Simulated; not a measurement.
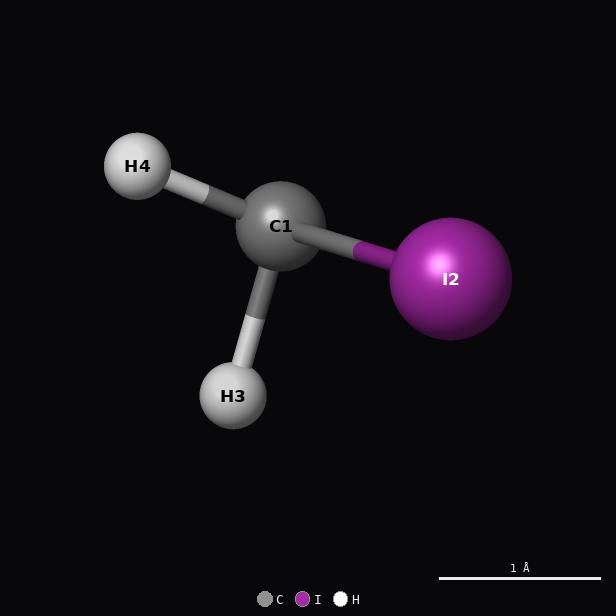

The picture comes from a calculation with the program.

Orthographic view with a scale bar. State: charge −1, singlet. Geometry: atoms displaced at random (about 0.05 Å) from a stationary point of GFN2-xTB.

Write Cartesian coordinates in Å in the frame of the picture: x to the right, y up, z towards the viewer, origin at the mean of the atomic positions.

```xyz
4
CH2I
C    0.03   0.25  -0.56
I    1.09  -0.08   1.50
H   -0.26  -0.80  -0.72
H   -0.86   0.63  -0.22
```

The CCSD(T)/def2-TZVPPD run behind this (4 atoms in its input) took 34 s (wall time) on 4 threads (processor not recorded). The program was a development build.
